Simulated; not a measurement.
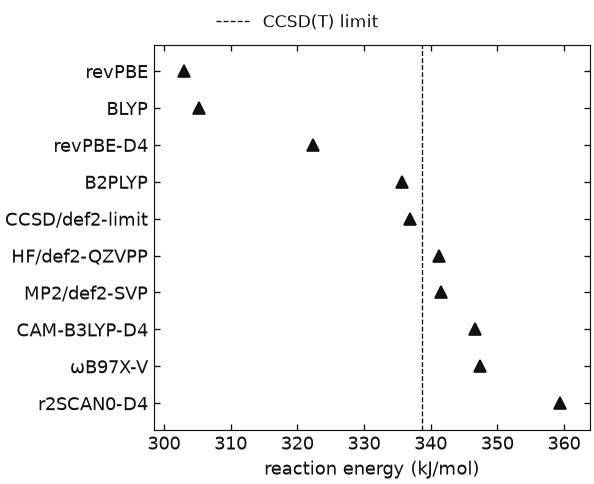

Electronic reaction energy of Si₂NH₆OCl (N[SiH](Cl)O[SiH3]) → SiNH₄OCl (N[SiH](O)Cl) + SiH₂ ([SiH2]) [singlet] (SMILES in brackets) at several levels (functionals in def2-TZVPP unless a basis is named), isolated molecules at PBE0-D4 triple-zeta geometries, minima by their frequencies, no zero-point or thermal terms. The line is frozen-core CCSD(T) at the basis limit (MP2 extrapolated from triple and quadruple zeta, plus CCSD(T) less MP2 in a smaller set). B2PLYP holds a correlation term that converges slowly with the basis, so part of the distance to the limit is basis error. No dispersion term is added to revPBE, BLYP and B2PLYP. The distance of MP2/def2-SVP to the limit includes basis error. The limit lies 6.9 kJ/mol from CCSD(T)/def2-TZVPP, so the line itself is uncertain by a part of that.

> What do zero-point energy and temperature add?

Zero-point change −11.2 kJ/mol; at 298.15 K and 1 bar the CCSD(T) limit plus thermal terms gives an enthalpy of reaction of 330.9 and a free energy of 290.2 kJ/mol (harmonic PBE0-D4 modes, ideal gas).

> Which level comes closest to the line (CCSD(T) limit), and which misses most?

Closest CCSD/def2-limit (336.8 kJ/mol), against 338.7 kJ/mol; farthest revPBE (303.0 kJ/mol).

Known limits of this run: one conformer of each flexible molecule.
